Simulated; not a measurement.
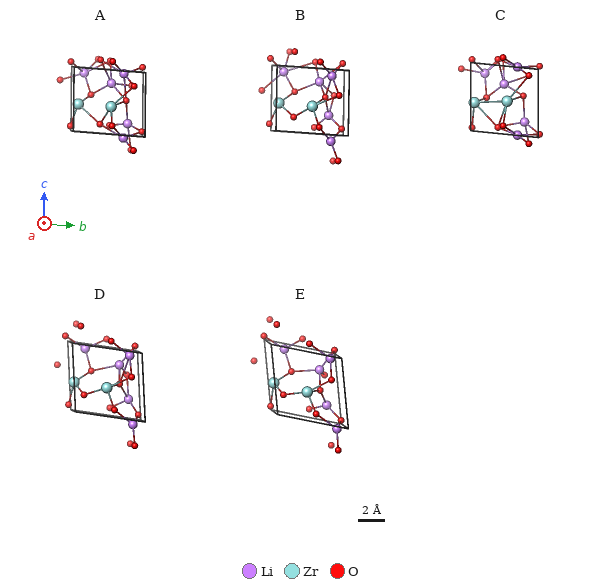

5 geometries from one relaxation of an amorphous cell of composition Li2ZrO3 (coarse preliminary run), in shuffled order. Style: ball-and-stick. Shown: the cell of the calculation, along the a axis.

Case: atoms packed at random at 1.08 times the crystal's volume.

Computed with DFT PBE, scalar-relativistic, plane waves, PAW. Set-up: plane-wave cutoff 420 eV; k-point mesh 2 × 2 × 2; occupations gaussian; smearing width 0.1 eV; mesh shifted by (0.5, 0.5, 0.5); no spin polarisation; cell and atoms relaxed; force threshold 0.04 eV/Å; at most 70 steps.

Q: Order the frames from highest to lowest energy.

A: C, A, B, D, E. They are steps 0, 5, 11, 25, 42, at +1571 meV per atom, +465 meV per atom, +64.2 meV per atom, +36.8 meV per atom relative to the last. Over 35 accepted moves (42 points after the start) the energy falls by 1571 meV per atom. Largest force component: 5.4 eV/Å at the start, 0.034 eV/Å at the end. Pressure: −7.38 GPa at the start and −0.04 GPa at the end. The line search rejected the trial steps at points 19, 22, 33, 35 of the run. The SCF was repeated 3 times at an unchanged geometry on a basis and grid sized afresh for the cell, which shifted the energy by 20.8 meV per atom at most. An O atom moves most relative to the cell: 2.13 Å along [2 −3 2]. Largest moves by element: O 2.13 Å, Li 1.44 Å, Zr 0.84 Å. The drawn cell changes as follows: a 4.903 → 5.407 Å (+10.3 %), b 5.323 → 5.792 Å (+8.8 %), c 5.265 → 5.484 Å (+4.2 %), α 96.0° → 107.9°, β 92.2° → 101.0°, γ 79.8° → 67.1°; the volume changes by +11.6 %. Near-neighbour distances that change, for instance: Li–O 1.843 → 4.994 Å, Li–O 2.353 → 5.057 Å, Li–O 4.100 → 2.030 Å, Li–Zr 2.730 → 4.375 Å. New bonds form, among them: Li–O (3.18 → 2.02 Å), Li–O (3.70 → 2.13 Å), Li–O (4.10 → 2.03 Å), O–Zr (3.07 → 2.12 Å). Bonds break, among them: Li–O (1.84 → 4.99 Å), Li–O (1.85 → 3.32 Å), Li–O (2.00 → 3.27 Å), Li–O (2.04 → 3.54 Å). Among the angles between lasting bonds that change: Zr–O–Zr 66.5° → 128.9°, Li–O–Zr 74.8° → 133.9°, Li–O–Li 82.7° → 137.3°. The run took 2.8 min on 2 threads of Arm Neoverse N1, on a shared host, peak memory 0.41 GiB.

Limits of the set-up: the periodic images lie only 4.9 Å apart, so the values are limited by the cell's size.
